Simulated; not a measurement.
# 2H-TaSSe monolayer in a perpendicular field

What dipole does a perpendicular field induce in the 2H-TaSSe monolayer? A positive field points along +c.

Main program and level: unnamed code; plane-wave DFT, PBE-D3(BJ), built-in PAW.

**1. The starting structure**

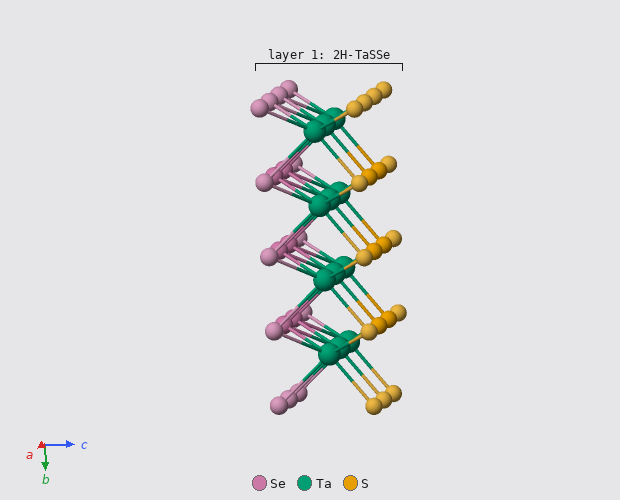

The starting structure, seen from the side, with the c axis across the page (selenium pink, tantalum teal, sulfur orange). 2×3×1 cells are drawn. Some periodic images of atoms are drawn too.

The cell holds 3 atoms: 1 Se, 1 Ta and 1 S. Cell: a = 3.405 Å, b = 3.405 Å, c = 38.225 Å, α = 90.0°, β = 90.0°, γ = 120.0°. Vacuum lies along c.

As a file:

```cif
data_structure
_symmetry_space_group_name_H-M 'P 1'
_symmetry_Int_Tables_number 1
_cell_length_a 3.4050
_cell_length_b 3.4050
_cell_length_c 38.2245
_cell_angle_alpha 90.000
_cell_angle_beta 90.000
_cell_angle_gamma 120.000
_cell_volume 383.80
loop_
_atom_site_label
_atom_site_type_symbol
_atom_site_fract_x
_atom_site_fract_y
_atom_site_fract_z
_atom_site_occupancy
Se1 Se 0.33333 0.66667 0.45259 1
Ta2 Ta 0.00000 0.00000 0.50290 1
S3 S 0.33333 0.66667 0.54741 1
```

**2. Relaxing the slab**

The starting cell is a guess, so the in-plane lattice and the atoms are relaxed first, with the slab cut off from its images along the normal.

File input.yaml:

```yaml
crystal:
  lattice:
    - [3.405, 0.0, 0.0]
    - [-1.7025, 2.9488164999, 0.0]
    - [0.0, 0.0, 38.2245384125]
  atoms:
    - { symbol: Se, position: [0.3333333333, 0.6666666667, 0.4525888531] }
    - { symbol: Ta, position: [0.0, 0.0, 0.5028961436], spin: 1.0 }
    - { symbol: S, position: [0.3333333333, 0.6666666667, 0.5474111469] }
  periodic: [true, true, false]
magnetization:
  spin_polarized: true
kpoints:
  mp_grid: { grid: [12, 12, 1] }
hamiltonian:
  xc: pbe
  dispersion: d3bj
scf:
  occupations: { method: fermi_dirac, width: 0.05 }
  convergence: { dr2_threshold: 1.0e-09 }
relax:
  f_tol: 0.004
  max_steps: 90
  cell: {}
output:
  write_potential: true
  write_density: true
  volumetric_format: npy
```

The run is started by

```
$ dft run input.yaml --threads 2 --pin off --max-ram 3072MiB --backend cpu --events-out ev --progress --plain --runs-dir out
```

Numbers of over 12 decimals in the logs are rounded to 6 here.

The program printed:

```text
Warning: relax.cell: scf.convergence.dr2_threshold = 1e-9 eV is looser than the 1.6161350882e-10 eV advised for a relaxation that steers and ends on the stress (1e-10 eV for each atom of the cell: 3, times the square of relax.cell.stress_2d_tol = 0.05 N/m over 13.6 Å (the atoms' height at the walk's start and 5 Å past either face), 3.670e-2 GPa, over a crystal's default 0.05). What an SCF threshold leaves in a stress goes as its square root, and in the free energy as the threshold itself, and one threshold admits the most on a small cell: [figures from the program's tests cut] Set scf.convergence.dr2_threshold to 1.6161350882e-10 eV or tighter. [rest of the remark cut]
Engine: dft, aarch64-unknown-linux-gnu
Pseudopotentials: kind: paw
Pseudopotential: Se, paw, valence charge 16, recommended cutoff 420 eV (normal), Se.paw
Pseudopotential: Ta, paw, valence charge 13, recommended cutoff 420 eV (normal), Ta.paw
Pseudopotential: S, paw, valence charge 6, recommended cutoff 420 eV (normal), S.paw
Functional definition: PBE
  parameter kappa = 0.804
  parameter beta = 0.066725
  exchange = pbe_x(kappa = kappa, mu = beta*pi^2/3)
  correlation = pbe_c(beta = beta)
Crystal: 3 atoms, lattice volume = 383.802 Å³
Basis set: ecut = 420 eV, 7495 PW (Γ), exchange–correlation on 48×48×512 points (8 copies of the dense FFT grid, shifted against one another)
Bands: 22, of which v1, the nominal top of the filled ones, is band 18 counted from 1 (17 counted from 0)
Symmetry: 6 space group operations
Space group: P3m1 (ITA 156), of the structure as read, at distance tolerance 7.3e-5 Å
Magnetic group: BNS 156.49 (UNI 1279), of the structure as read, at distance tolerance 7.3e-5 Å
k-points: 19 of 144 (time reversal used)
Non-local potential: Se, projectors of the file, l = 0: 2, l = 1: 2, l = 2: 3, l = 3: 1
Non-local potential: Ta, projectors of the file, l = 0: 3, l = 1: 2, l = 2: 2, l = 3: 1
Non-local potential: S, projectors of the file, l = 0: 2, l = 1: 2, l = 2: 2
PAW form: soft (Blöchl's): semilocal exchange-correlation on the pseudo side does not see the compensation charge
PAW one-centre angular grid: Se, 590 points (default); XC on 64 Gauss nodes
PAW one-centre angular grid: Ta, 590 points (default); XC on 64 Gauss nodes
PAW one-centre angular grid: S, 110 points (default); XC on 64 Gauss nodes
Initial density: superposition of atomic densities (neutral atoms: chi_scale 0, normalization atom)
Starting moments: Σ|m| = 1 μB on 1 of 3 sites
Initial wavefunctions: pseudopotential atomic-orbital guess
Functional: x = pbe(κ = 0.804, μ = 0.219515), c = pbe(β = 0.066725)
SCF iter   1: F=—  HF=-16306.978435 eV  |F-HF|=—  |Δ(HF+E_count)|=         —  Δρ=9.67e-3 (↑9.67e-3 ↓7.96e-3)  dr2=1.78e0  dr2_m=2.74e-2  M=0.717 μB ∫|m|=0.803 μB  β_m=0.30  ethr=3.10e-3  ⟨swp⟩=15.0  Hψ=6486  notcnv=0
Mixer restart at iter 1: flushing history
preconditioner: auto → LDOS  [metal: Δε(μ)=0.083 eV  Ē_g=8.164 eV  σ=0.050 eV  W_gap=0.35  n_scr=22 (ndim 8)  ℏωp=7.8 eV  f_vac=0.797  D(μ)=1.46/eV (n_scr^D=10)]
spin=Collinear: LDOS preconditioning applied to the charge; magnetization (m = ρ↑ − ρ↓) channel mixes plain (no charge-response kernel on spin).
SCF iter   2: F=—  HF=-16306.647489 eV  |F-HF|=—  |Δ(HF+E_count)|=   3.31e-1  Δρ=6.38e-3 (↑6.38e-3 ↓5.25e-3)  dr2=6.74e-1  dr2_m=1.42e-2  M=0.715 μB ∫|m|=0.786 μB  β_m=0.51  ethr=3.10e-3  ⟨swp⟩=3.0  Hψ=1569  notcnv=0
SCF iter   3: F=—  HF=-16306.526631 eV  |F-HF|=—  |Δ(HF+E_count)|=   1.21e-1  Δρ=1.82e-3 (↑1.72e-3 ↓1.82e-3)  dr2=2.38e-2  dr2_m=1.72e-3  M=0.697 μB ∫|m|=0.734 μB  β_m=0.68  ethr=1.93e-3  ⟨swp⟩=3.7  Hψ=1778  notcnv=0
SCF iter   4: F=—  HF=-16306.538396 eV  |F-HF|=—  |Δ(HF+E_count)|=         —  Δρ=9.98e-4 (↑9.98e-4 ↓5.10e-4)  dr2=4.26e-3  dr2_m=1.59e-3  M=0.626 μB ∫|m|=0.646 μB  β_m=0.68  ethr=6.80e-5  ⟨swp⟩=3.4  Hψ=2045  notcnv=0
SCF iter   5: F=—  HF=-16306.538339 eV  |F-HF|=—  |Δ(HF+E_count)|=   5.68e-5  Δρ=3.87e-4 (↑3.29e-4 ↓3.87e-4)  dr2=2.04e-4  dr2_m=4.15e-4  M=0.609 μB ∫|m|=0.624 μB  β_m=0.84  ethr=1.22e-5  ⟨swp⟩=2.8  Hψ=1561  notcnv=0
SCF iter   6: F=—  HF=-16306.538867 eV  |F-HF|=—  |Δ(HF+E_count)|=   5.28e-4  Δρ=2.40e-4 (↑2.40e-4 ↓1.92e-4)  dr2=1.59e-4  dr2_m=1.53e-4  M=0.579 μB ∫|m|=0.590 μB  β_m=0.91  ethr=5.82e-7  ⟨swp⟩=3.8  Hψ=1932  notcnv=0
SCF iter   7: F=—  HF=-16306.539133 eV  |F-HF|=—  |Δ(HF+E_count)|=   2.66e-4  Δρ=1.31e-4 (↑1.31e-4 ↓1.30e-4)  dr2=3.25e-5  dr2_m=5.71e-5  M=0.548 μB ∫|m|=0.557 μB  β_m=0.95  ethr=4.55e-7  ⟨swp⟩=3.1  Hψ=1787  notcnv=0
SCF iter   8: F=—  HF=-16306.539383 eV  |F-HF|=—  |Δ(HF+E_count)|=   2.50e-4  Δρ=8.16e-5 (↑7.38e-5 ↓8.16e-5)  dr2=1.72e-5  dr2_m=1.90e-5  M=0.502 μB ∫|m|=0.510 μB  β_m=0.81  ethr=9.28e-8  ⟨swp⟩=4.1  Hψ=2068  notcnv=0
SCF iter   9: F=—  HF=-16306.539586 eV  |F-HF|=—  |Δ(HF+E_count)|=   2.03e-4  Δρ=5.07e-5 (↑5.07e-5 ↓5.03e-5)  dr2=7.37e-6  dr2_m=8.24e-6  M=0.443 μB ∫|m|=0.450 μB  β_m=0.99  ethr=4.91e-8  ⟨swp⟩=4.7  Hψ=2264  notcnv=0
SCF iter  10: F=—  HF=-16306.539696 eV  |F-HF|=—  |Δ(HF+E_count)|=   1.10e-4  Δρ=3.64e-5 (↑3.64e-5 ↓2.75e-5)  dr2=5.59e-6  dr2_m=2.87e-6  M=0.386 μB ∫|m|=0.392 μB  β_m=0.98  ethr=2.11e-8  ⟨swp⟩=4.9  Hψ=2383  notcnv=0
SCF iter  11: F=—  HF=-16306.539733 eV  |F-HF|=—  |Δ(HF+E_count)|=   3.72e-5  Δρ=1.90e-5 (↑1.90e-5 ↓1.66e-5)  dr2=2.43e-6  dr2_m=8.28e-7  M=0.345 μB ∫|m|=0.350 μB  β_m=0.93  ethr=1.60e-8  ⟨swp⟩=4.2  Hψ=2154  notcnv=0
SCF iter  12: F=—  HF=-16306.539743 eV  |F-HF|=—  |Δ(HF+E_count)|=   9.48e-6  Δρ=8.68e-6 (↑8.68e-6 ↓8.00e-6)  dr2=8.43e-7  dr2_m=1.21e-7  M=0.318 μB ∫|m|=0.323 μB  β_m=0.97  ethr=6.95e-9  ⟨swp⟩=4.4  Hψ=2189  notcnv=0
SCF iter  13: F=—  HF=-16306.539745 eV  |F-HF|=—  |Δ(HF+E_count)|=   2.11e-6  Δρ=2.83e-6 (↑2.83e-6 ↓2.67e-6)  dr2=5.44e-8  dr2_m=9.22e-9  M=0.300 μB ∫|m|=0.305 μB  β_m=0.94  ethr=2.41e-9  ⟨swp⟩=5.0  Hψ=2405  notcnv=0
SCF iter  14: F=—  HF=-16306.539745 eV  |F-HF|=—  |Δ(HF+E_count)|=   2.73e-7  Δρ=8.40e-7 (↑7.74e-7 ↓8.40e-7)  dr2=6.00e-9  dr2_m=8.23e-10  M=0.304 μB ∫|m|=0.308 μB  β_m=0.90  ethr=1.56e-10  ⟨swp⟩=4.5  Hψ=2189  notcnv=0
SCF iter  15: F=—  HF=-16306.539745 eV  |F-HF|=—  |Δ(HF+E_count)|=   3.03e-8  Δρ=2.86e-7 (↑2.67e-7 ↓2.86e-7)  dr2=5.52e-10  dr2_m=1.77e-10  M=0.304 μB ∫|m|=0.309 μB  β_m=0.88  ethr=1.72e-11  ⟨swp⟩=3.8  Hψ=2015  notcnv=0
SCF iter  16: F=-16306.539745 eV  HF=-16306.539745 eV  |F-HF|=1.40e-9  |Δ(HF+E_count)|=   5.93e-9  Δρ=1.16e-7 (↑1.08e-7 ↓1.16e-7)  dr2=3.92e-10  dr2_m=1.91e-11  M=0.304 μB ∫|m|=0.308 μB  ethr=1.58e-12  ⟨swp⟩=8.9  Hψ=6875  notcnv=0
SCF 1 converged in 16 iterations: F = -16306.539745 eV  dr2 = 3.92e-10
[...]
the starting moments were not kept: the SCF closed with an absolute magnetisation of 2.7e-6 μB, where they sum to 1 μB in size (1 site). That is at most 0.1 of that sum. Measured as dr2_m measures the in/out step, that magnetisation stands 8.8e-13 eV from none, at or under the dr2_threshold of 1.0e-9 eV: it is no larger than a step whose dr2_m would equal this threshold.
SCF 3 converged in 11 iterations: F = -16307.112699 eV  dr2 = 5.50e-11
relax step   3: F+E_penalty+E_count = -16307.11269882 eV  Δ(F+E_penalty+E_count) = -6.971e-3 eV  max|allowed force component| = 8.016e-2 eV/Å  Δτ_max = 0.0093 Å  P = +0.111 N/m  Ω = 376.603 Å³  energy of the carried Pulay correction = +1.567e-4 eV  fix = [c, alpha, beta]  reactions: c +0.000 N/m  (11 SCF iters, accepted)
[...]
relax step   4: F+E_penalty+E_count = -16307.11289156 eV  Δ(F+E_penalty+E_count) = -1.927e-4 eV  max|allowed force component| = 9.880e-3 eV/Å  Δτ_max = 0.0028 Å  P = -0.001 N/m  Ω = 376.899 Å³  energy of the carried Pulay correction = +1.502e-4 eV  fix = [c, alpha, beta]  reactions: c -0.000 N/m  (9 SCF iters, accepted)
[...]
relax step   5: F+E_penalty+E_count = -16307.11289511 eV  Δ(F+E_penalty+E_count) = -3.549e-6 eV  max|allowed force component| = 4.252e-3 eV/Å  Δτ_max = 0.0008 Å  P = +0.016 N/m  Ω = 376.910 Å³  energy of the carried Pulay correction = +1.500e-4 eV  fix = [c, alpha, beta]  reactions: c +0.000 N/m  (5 SCF iters, accepted)
[...]
relax step   6: F+E_penalty+E_count = -16307.11289473 eV  Δ(F+E_penalty+E_count) = +3.812e-7 eV  max|allowed force component| = 1.223e-4 eV/Å  Δτ_max = 0.0001 Å  P = -0.003 N/m  Ω = 376.979 Å³  energy of the carried Pulay correction = +1.484e-4 eV  fix = [c, alpha, beta]  reactions: c -0.000 N/m  (6 SCF iters, accepted)
Initial wavefunctions: pseudopotential atomic-orbital guess (no wavefunctions were taken with the density)
iter 1 solved again at ethr=1.38e-7 eV; its pass at ethr=3.10e-3 eV (dr2=4.82e-5 eV) is discarded
SCF iter   1: F=—  HF=-16307.112728 eV  |F-HF|=—  |Δ(HF+E_count)|=         —  Δρ=4.22e-6 (↑4.20e-6 ↓4.22e-6)  dr2=3.19e-8  dr2_m=3.93e-11  M=-0.000 μB ∫|m|=0.000 μB  β_m=0.65  ethr=1.38e-7  ⟨swp⟩=6.5  Hψ=10664  notcnv=0
preconditioner: auto → LDOS  [metal: Δε(μ)=0.099 eV  Ē_g=8.514 eV  σ=0.050 eV  W_gap=0.46  n_scr=18 (ndim 8)  ℏωp=7.9 eV  f_vac=0.812  D(μ)=2.41/eV (n_scr^D=12)]
spin=Collinear: LDOS preconditioning applied to the charge; magnetization (m = ρ↑ − ρ↓) channel mixes plain (no charge-response kernel on spin).
SCF iter   2: F=—  HF=-16307.112727 eV  |F-HF|=—  |Δ(HF+E_count)|=   1.11e-6  Δρ=1.53e-6 (↑1.52e-6 ↓1.53e-6)  dr2=6.93e-9  dr2_m=2.87e-11  M=-0.000 μB ∫|m|=0.000 μB  β_m=0.53  ethr=9.11e-11  ⟨swp⟩=4.4  Hψ=2426  notcnv=0
SCF iter   3: F=—  HF=-16307.112727 eV  |F-HF|=—  |Δ(HF+E_count)|=   5.63e-9  Δρ=6.00e-7 (↑5.92e-7 ↓6.00e-7)  dr2=6.51e-10  dr2_m=2.14e-11  M=-0.000 μB ∫|m|=0.000 μB  β_m=0.61  ethr=1.98e-11  ⟨swp⟩=3.9  Hψ=1850  notcnv=0
SCF iter   4: F=-16307.112727 eV  HF=-16307.112727 eV  |F-HF|=1.11e-9  |Δ(HF+E_count)|=   2.69e-9  Δρ=9.88e-8 (↑9.88e-8 ↓9.17e-8)  dr2=2.21e-11  dr2_m=7.49e-12  M=-0.000 μB ∫|m|=0.000 μB  ethr=1.86e-12  ⟨swp⟩=12.0  Hψ=6768  notcnv=0
the starting moments were not kept: the SCF closed with an absolute magnetisation of 3.6e-5 μB, where they sum to 1 μB in size (1 site). That is at most 0.1 of that sum. Measured as dr2_m measures the in/out step, that magnetisation stands 1.7e-10 eV from none, at or under the dr2_threshold of 1.0e-9 eV: it is no larger than a step whose dr2_m would equal this threshold.
SCF 7 converged in 4 iterations: F = -16307.112727 eV  dr2 = 2.21e-11
relax step   7: F+E_penalty+E_count = -16307.11272674 eV  Δ(F+E_penalty+E_count) = +1.680e-4 eV  max|allowed force component| = 1.713e-4 eV/Å  Δτ_max = 0.0000 Å  P = -0.002 N/m  Ω = 376.979 Å³  fix = [c, alpha, beta]  reactions: c -0.000 N/m  stress off target by 2.12e-3 N/m on what of the cell is left free  SCF on the basis re-selected at this cell (its energy is not comparable with the rows above)  (4 SCF iters)
basis re-selected at this cell: Δ(F+E_penalty+E_count) = +1.680e-4 eV, ΔP = +0.000 N/m vs the last step (what re-selecting the basis moved, of the pressure what is left beyond the Pulay correction that the steps carried, after the strain that the cell walked since its last selection, with what the two solves' SCF thresholds leave and, on support functions, any second-order correction that the steps lacked; it is no m [...]
WARN: The input density's exchange-correlation potential varies sharply where the density is thin. Do not read a vacuum level from v_tot or v_xc, or from such a field of the output density. On a cell that repeats whose density bears no net charge and no dipole along the vacuum's axis use v_es (v_loc + v_h of the components); under efield.dipole_correction with no amplitude use v_es + v_field, which holds any external [...]
SCF converged after 4 iterations
Magnetization: -0.0000 μB (17.5000 up, 17.5000 down)
Absolute magnetization: 0.0000 μB (∫|ρ↑−ρ↓|, with the PAW one-centre terms)
Spin contamination: 0.0000 ħ² per cell (⟨S²⟩ above its minimum at these occupations)
Per-site moments (μB) at R_I (Å): [(-6.258206717748309e-7, 1.074468), (-1.5412324077514306e-5, 1.017688), (-1.8448736716653804e-6, 1.017688)]
Free energy (F): -16307.112727 eV
Harris-Foulkes:  -16307.112727 eV  (|F-HF|=1.11e-9)
Internal energy: -16307.092538 eV  (E = F + TS)
E sigma→0 (E₀):  -16307.102632 eV
Entropy (-TS):   -0.020189 eV (-6.730 meV/atom)
Fermi energy:    -5.574114 eV
--- Per-component energies (eV) ---
  E_band       = -1096.318868
  E_kinetic    = 592.163290
  E_local      = -93629.580871  (includes V_loc(G=0)·N_el)
  E_nonlocal   = -553.156900
  E_hartree    = 46391.820937
  E_xc         = -420.415901
  E_vxc        = -390.470755  (∫ρ·V_xc dr)
  E_paw        = -10908.113365  (= ΣΔE_a)
  E_vpaw       = 101.085251  (= ΣTr[D̂ρ^β])
  E_aug_tail   = -0.000441  (compensation charges beyond the density's cutoff)
  E_ewald      = 42221.095520
  E_disp       = -0.904807  (pairwise vdW)
  E_smearing   = -0.020189  (= −TS)
  E_closure    = -0.000000  (closes the sum)
  Σ components = -16307.112727   (vs F -16307.112727, Δ=0.00e0)
--- Forces (eV/Å), atoms counted from 1 ---
  atom   1  Se     0.00000000    -0.00000000    -0.00014974
  atom   2  Ta    -0.00000000    -0.00000000    -0.00002091
  atom   3  S      0.00000000    -0.00000000     0.00017158
  max |Σ_I F_I| component: 9.41e-7 eV/Å
--- 2D stress c σ (N/m, compression-positive) ---
       -0.002121       0.000000      -0.000000
        0.000000      -0.002121       0.000000
       -0.000000       0.000000      -0.000000
  P = ½ c Tr σ = -0.0021 N/m
--- Band table (eV; the first three rows and the last of 38) ---
  k-point 0 ↑: bands = [... 14 lower, -7.2964, -6.4301, -6.4301, -4.7084, -2.3095, -2.3095, -2.2043, -2.2043]
  k-point 1 ↑: bands = [... 14 lower, -7.4231, -6.5576, -6.5162, -4.7911, -2.5331, -2.3419, -2.2912, -2.1028]
  k-point 2 ↑: bands = [... 14 lower, -7.8719, -6.7872, -6.7011, -5.1111, -2.8508, -2.4574, -2.2991, -1.6331]
  k-point 18 ↓: bands = [... 14 lower, -9.0314, -8.3837, -7.3710, -4.9420, -3.2888, -1.6310, -1.1319, 0.0499]
  the weakly bound empty levels are not read free of the cell's end (no_gap_told)
--- Relaxed structure (6 steps of the walk, 6 accepted, 1 SCFs on fresh bases) ---
  F+E_penalty+E_count = -16307.11272674 eV   max|allowed force component| = 1.713e-4 eV/Å   (the final SCF, on the basis selected at the relaxed cell)
  cell:  # Å, volume = 376.9791 Å³
    - [3.374599, 0.0, 0]
    - [-1.687300, 2.922489, 0]
    - [0, 0, 38.2245384125]
  atoms:
    - { symbol: Se, position: [0.333333, 0.666667, 0.457615] }
    - { symbol: Ta, position: [0, -3.700743415524894e-17, 0.502843] }
    - { symbol: S, position: [0.333333, 0.666667, 0.542438] }
```

Run time: 98 s. Hardware: 2 threads of Arm Neoverse V2, shared host; peak memory 0.74 GiB.

Step by step:

```csv
step,energy less that of the first step (eV),largest force component (eV/Å),volume (Å³)
1,0.0000,2.6002,383.80
2,-0.5660,0.3888,381.17
3,-0.5730,0.0802,376.60
4,-0.5731,0.0099,376.90
5,-0.5732,0.0043,376.91
6,-0.5732,0.0001,376.98
7*,-0.5730,0.0002,376.98
```

Relaxation steps marked * repeat the geometry before them on a plane-wave basis chosen anew for their cell, so energy and pressure can jump there.

Forces are held to the 6 operations that the run works with; a distortion that breaks them can't arise in this run.

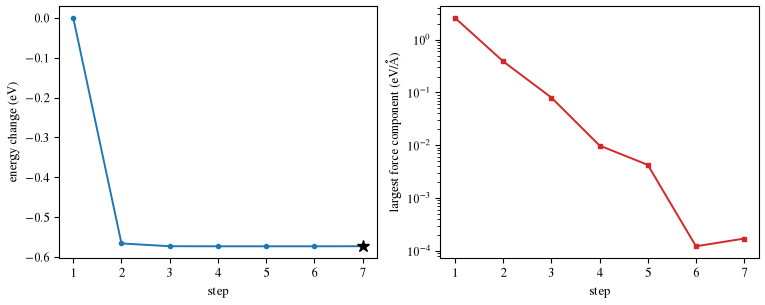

Energy and largest force along the relaxation. Stars mark steps on a basis chosen anew.

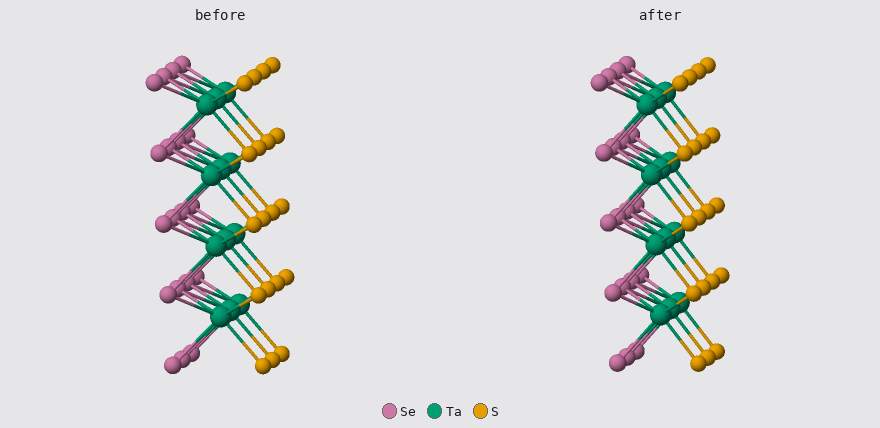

Before and after, at one scale.

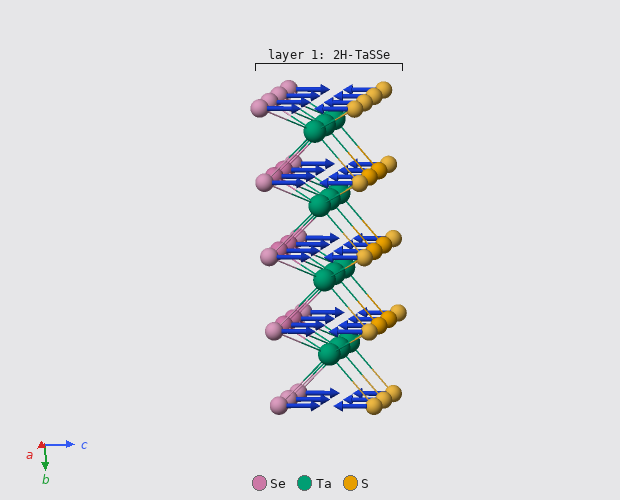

Displacements in the relaxation, exaggerated, measured against the changing cell; the longest in the cell stands for 0.19 Å. 2×3×1 cells are drawn. Some periodic images of atoms are drawn too.

```csv
cell as run,before,after,change
a (Å),3.405,3.375,-0.9 %
b (Å),3.405,3.375,-0.9 %
```

The atoms that moved most (Å, along periodic axes as changes of fractional coordinates times the final cell, across vacuum about the mean position):

```csv
atom,dx,dy,dz,length
Se1,0.000,0.000,0.192,0.192
S3,0.000,0.000,-0.190,0.190
```

Final coordinates:

```
Se Ta S
1.0
     3.37460    0.00000    0.00000
    -1.68730    2.92249    0.00000
     0.00000    0.00000   38.22454
Se Ta S
1 1 1
Direct
  0.33333 0.66667 0.45761
  0.00000 0.00000 0.50284
  0.33333 0.66667 0.54244
```

This step gave:

```yaml
energy_at_zero_smearing: -16307.1026 eV
```

The lattice constant a goes from 3.405 to 3.375 Å.

(Continued in part 2 of 2.)

[Logs are printed without paths, hosts, clocks, repeated set-up lines and the standing remarks that a program may print on its own settings, such as how far it seeks lower states.]

[Hosts, paths, dates, database ids (printed as entryN), source tags and the programs' standing remarks are cut or masked in the printed files.]

[Maps of the electrostatic potential energy from the program leave out the sawtooth potential of an applied field or a dipole correction, so their vacuum need not be flat; planar profiles and work functions include it.]
